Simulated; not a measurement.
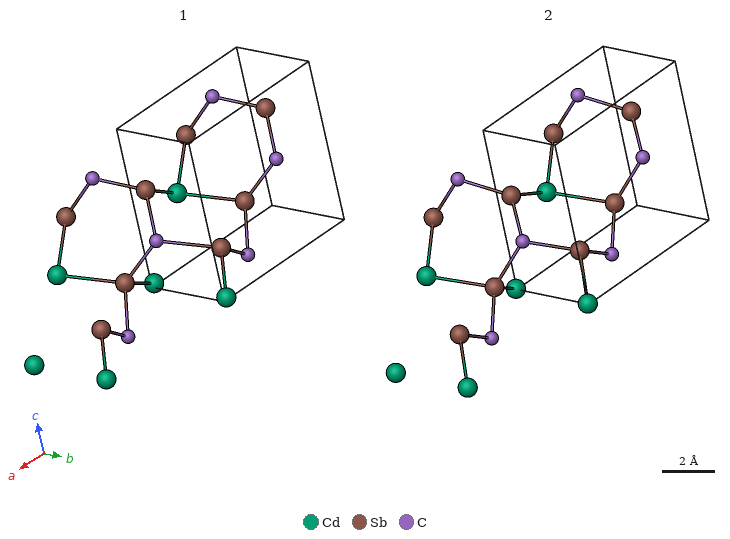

Two geometries of crystalline CdSb₂C (a generated structure, set up in P1), drawn at one scale. One is the start of a relaxation, the other its converged end. Style: ball-and-stick. Shown: the cell of the calculation, reduced to other axes, repeated 2 × 1 × 1 with one cell outlined, from a free direction. Lengths and directions refer to the drawn axes.

The calculation used an electronic-structure code, DFT, PBEsol, plane waves, PAW. Set-up: plane-wave cutoff 420 eV; k-point mesh 4 × 4 × 4; occupations fermi dirac; smearing width 0.05 eV; no spin polarisation; cell and atoms relaxed; force threshold 0.01 eV/Å; at most 120 steps.

> Which one is relaxed?

Structure 2 is the relaxed one. Case: shaken. The energy falls by 148 meV per atom in 4 accepted moves (5 points after the start). The largest force component goes from 3.2 to 0.001 eV/Å. The pressure goes from 3.15 to 0.02 GPa. The SCF was repeated once at an unchanged geometry on a basis and grid sized afresh for the cell, which shifted the energy by 0.2 meV per atom at most. The atom that moves furthest relative to the cell is a Sb atom (0.25 Å along [3 −1 1]). Largest moves by element: Sb 0.25 Å, Cd 0.18 Å, C 0.16 Å. The drawn cell changes as follows: a 5.980 → 6.044 Å (+1.1 %), b 5.989 → 6.044 Å (+0.9 %), c 6.589 → 6.629 Å (+0.6 %), α 116.7° → 117.1°, β 115.7° → 117.1°, γ 90.8° → 90.0°; the volume changes by +1.0 %. Among the contacts that change: Cd–Sb 2.487 → 2.787 Å, C–Sb 2.522 → 2.236 Å, C–Sb 2.025 → 2.236 Å, C–Sb 2.399 → 2.235 Å. Bond angles that change, for instance: Sb–Cd–Sb 113.3° → 102.3°, Cd–Sb–C 113.8° → 102.9°, C–Sb–C 115.2° → 123.7°. Within 0.06 Å the space group is P1 at the start and I-42d at the end; at a tighter tolerance small leftover displacements or strains of the cell lower it.

The PBEsol relaxation behind this (8 atoms in its input) took 60 s on 4 threads of Arm Neoverse V1, with a peak memory of 0.73 GiB. Launch command: `dft run input.yaml --threads 4 --pin off --max-ram 4608MiB --backend cpu --events-out ev --progress --plain --runs-dir out`. The host was shared, and the program was a development build.
